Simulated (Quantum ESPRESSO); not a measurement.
# The band structure of TiO₂

A single layer of TiO₂ with a hexagonal cell, 1.9 Å from its lowest to its highest nuclei, a = 2.989 Å in the plane. The plot shows bands taken from a PBE calculation by Quantum ESPRESSO (a plane-wave cutoff of 1034 eV). Dots are the computed points. Zero is the top of the valence band.

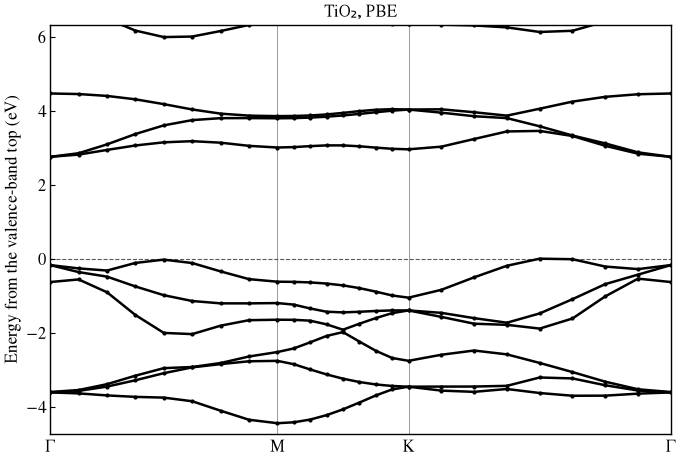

**Where on the path does the valence band peak?** Between Γ and K (about 50 % of the way from Γ).

**Where is the bottom of the conduction band?** At Γ.

**Is the gap on this path direct, and how large is it?** Indirect, 2.75 eV; the smallest vertical gap is 2.93 eV.

PBE as a rule gives too small a gap, so the measured one is probably larger.

Wall times in the study that this comes from, which may hold more runs than are used here (Quantum ESPRESSO's pw.x, PBE, TiO2, 3 atoms, cutoff 76 Ry), all on 4 MPI ranks of Arm Neoverse V1, shared host:

| run | k-mesh | wall time |
| --- | --- | --- |
| SCF | 12×12×1 | 12 s |
| bands at fixed density | – | 5.9 s |

Each time is that of one step. Some steps read the files of earlier runs, which need not all be listed here.

[This study's Quantum ESPRESSO runs used version 7.5.]
